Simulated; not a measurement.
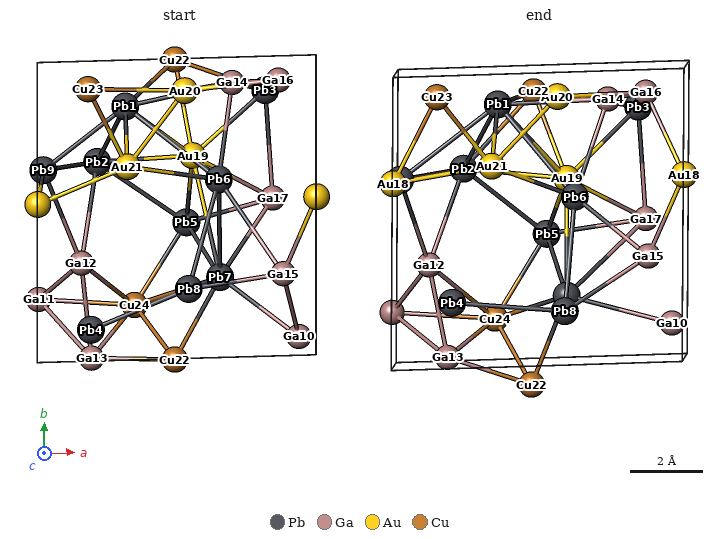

The structure of an amorphous cell of composition Ga₈Cu₃Pb₉Au₄ (coarse preliminary run) before (left) and after (right) a relaxation, at one scale.

Style: ball-and-stick. Shown: the cell of the calculation, along the c axis.

Case: the quenched liquid.

All numbers below come from DFT PBE, scalar-relativistic, plane waves, PAW. (plane-wave cutoff 420 eV; k-point mesh 2 × 2 × 2; occupations gaussian; smearing width 0.1 eV; mesh shifted by (0.5, 0.5, 0.5); no spin polarisation; cell and atoms relaxed; force threshold 0.04 eV/Å; at most 70 steps)

Q: What changed between the two?

A: The run was cut off at its time limit before the relaxation converged, so the last structure is only a point on the way. The energy falls by 3.216 eV per cell of the calculation in 7 geometry steps. Largest force component: 1.4 eV/Å at the start, 0.11 eV/Å at the end. The pressure goes from 4.87 to 0.13 GPa. Pb4 moves most relative to the cell: 0.97 Å roughly along [0 3 1]. By element the largest moves are Pb 0.97 Å, Au 0.94 Å, Ga 0.84 Å, Cu 0.83 Å. The drawn cell changes as follows: a 7.859 → 8.197 Å (+4.3 %), b 8.445 → 8.250 Å (−2.3 %), c 8.435 → 8.601 Å (+2.0 %), α 89.3° → 92.3°, β 87.5° → 89.5°, γ 88.4° → 87.8°; the volume changes by +3.9 %. Among the contacts that change: Pb3–Au18 4.594 → 3.364 Å, Ga15–Ga17 4.102 → 2.952 Å, Ga14–Au20 2.536 → 3.661 Å, Au18–Cu23 3.669 → 2.767 Å. New near contacts form: Au20–Cu22 (3.45 → 2.57 Å), Ga16–Au18 (3.47 → 2.64 Å). Near contacts open: Ga14–Au20 (2.54 → 3.66 Å). Bond angles that change, for instance: Pb4–Pb8–Pb5 112.6° → 74.9°, Pb1–Cu22–Pb7 120.8° → 85.0°, Pb3–Ga17–Au18 102.1° → 68.0°. Cost: 9.4 min on 2 threads of Arm Neoverse V2, with other jobs on the host, peak memory 1.7 GiB.

Limits of the set-up: the k-point mesh may be coarse for a cell with partly filled bands; the periodic images lie only 7.9 Å apart, so the values are limited by the cell's size.
